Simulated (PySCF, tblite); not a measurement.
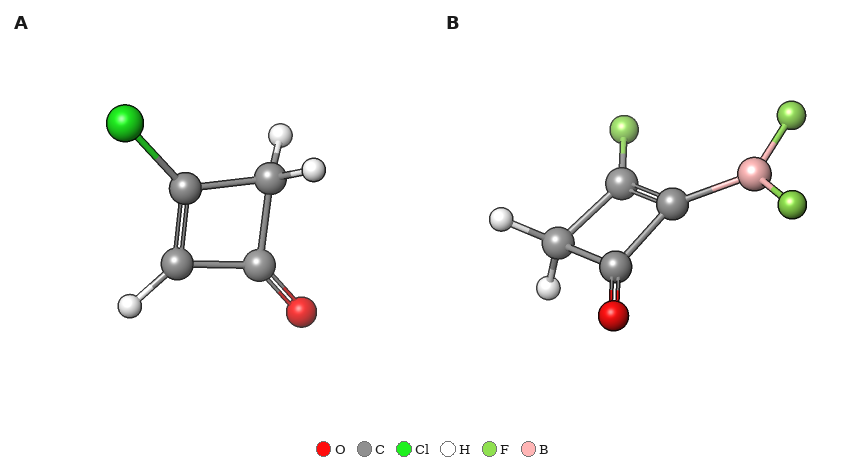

Two related species, optimised with GFN2-xTB; properties computed with PySCF 2.14.0. Both: charge 0, singlet.

**What are A and B?**

A is C4H3ClO (O=C1C=C(Cl)C1), B is C4H2BF3O (O=C1CC(F)=C1B(F)F).

Compare them. With PBE0/pcSseg-1: dipole moment (D), HOMO–LUMO gap (eV), HOMO energy (Kohn–Sham orbital) (eV), shielding of O (ppm), Hirshfeld charge of O (e), IAO charge of O (e). With CAM-B3LYP/def2-SVPD: lowest vertical singlet excitation (eV), mean static polarisability (bohr³). With GFN2-xTB: mean O–C length (Å).

```csv
quantity,A,B
dipole moment (D),2.47,3.32
HOMO–LUMO gap (eV),5.82,5.69
HOMO energy (Kohn–Sham orbital) (eV),−7.55,−7.84
shielding of O (ppm),−260.1,−249.2
Hirshfeld charge of O (e),−0.24,−0.23
IAO charge of O (e),−0.39,−0.37
lowest vertical singlet excitation (eV),4.08,4.24
mean static polarisability (bohr³),62.5,60.9
mean O–C length (Å),1.194,1.189
```

Each is one conformer, and GFN2-xTB frequency runs at these geometries show minima.

The geometry is semi-empirical. Around B such bond lengths and angles can be off by a tenth of an ångström or more and by several degrees, and values that hang on the shape move with them.

Wall times with 9 to 11 atoms in the input: PBE0/pcSseg-1 NMR shielding in PySCF (2 runs), 11 to 20 s each; TDDFT CAM-B3LYP/def2-SVPD in PySCF (2 runs), 20 to 48 s each. They ran on one thread of Arm Neoverse V2. The times give a sense of scale, and aren't a controlled comparison. The hosts were shared with other jobs.
